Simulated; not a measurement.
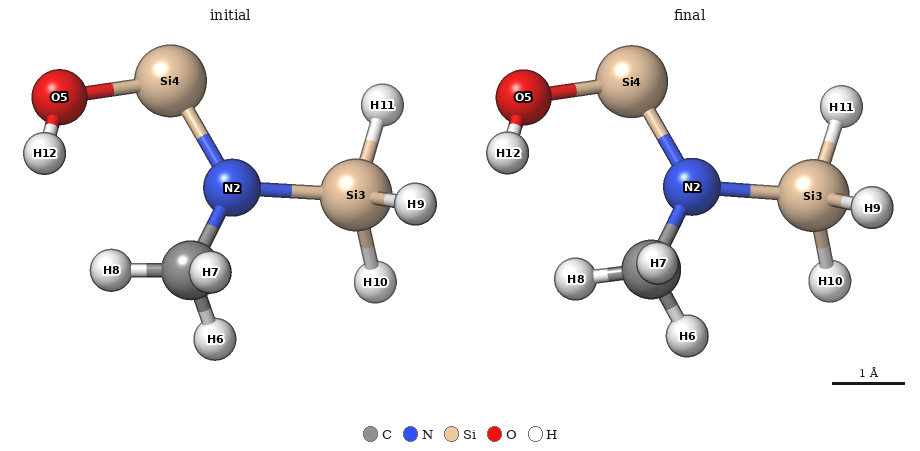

The structure of CH$_{7}$NOSi$_{2}$ before (left) and after (right) a relaxation, at one scale.

The picture is a ball-and-stick view, seen at a tilt.

The start comes from PBE-D4/def2-SVP.

Theory: RKS PBE0-D4/def2-TZVP.

Input file:
```yaml
crystal:
  periodic: [false, false, false]
  atoms:
    - {symbol: C, position_ang: [-1.087206, 0.244505, 0.411615]}
    - {symbol: N, position_ang: [0.205959, -0.098316, -0.180543]}
    - {symbol: Si, position_ang: [1.550123, -0.334003, 0.952793]}
    - {symbol: Si, position_ang: [0.555226, -0.268686, -1.917429]}
    - {symbol: O, position_ang: [-0.906423, 0.145667, -2.655579]}
    - {symbol: H, position_ang: [-1.313975, -0.385551, 1.300113]}
    - {symbol: H, position_ang: [-1.138971, 1.307855, 0.737378]}
    - {symbol: H, position_ang: [-1.918451, 0.072002, -0.307251]}
    - {symbol: H, position_ang: [1.825822, 0.926085, 1.733449]}
    - {symbol: H, position_ang: [1.210753, -1.419727, 1.941820]}
    - {symbol: H, position_ang: [2.756777, -0.711748, 0.144862]}
    - {symbol: H, position_ang: [-1.662733, 0.466715, -2.127228]}
basis:
  gaussian: {orbitals: def2-TZVP}
hamiltonian: {xc: pbe0, dispersion: d4}
relax: {f_tol: 0.005, max_steps: 150}
```

Launched with:
```bash
dft run in.yaml --threads 4 --pin off --events-out ev --progress --plain --max-ram 10444MiB
```

Summarise the run.

Answer. After 13 accepted moves (15 points after the start) the energy has fallen by 0.087 eV. The largest force component goes from 1 to 0.0012 eV/Å. The line search rejected the trial steps at points 3, 9 of the run, counted from 0. The forces were under the threshold at step 10 (counted from 0), but the run went on from there. H8 moves most after the best rigid fit: 0.24 Å. By element the largest moves are H 0.24 Å, O 0.08 Å, Si 0.05 Å, C 0.02 Å, N 0.01 Å. Some distances before and after: N2–Si4 1.780 → 1.739 Å, Si4–O5 1.689 → 1.654 Å, N2–Si3 1.774 → 1.742 Å, Si3–H10 1.507 → 1.489 Å. Cost: 47 s on 4 threads of Arm Neoverse V2 (shared host).
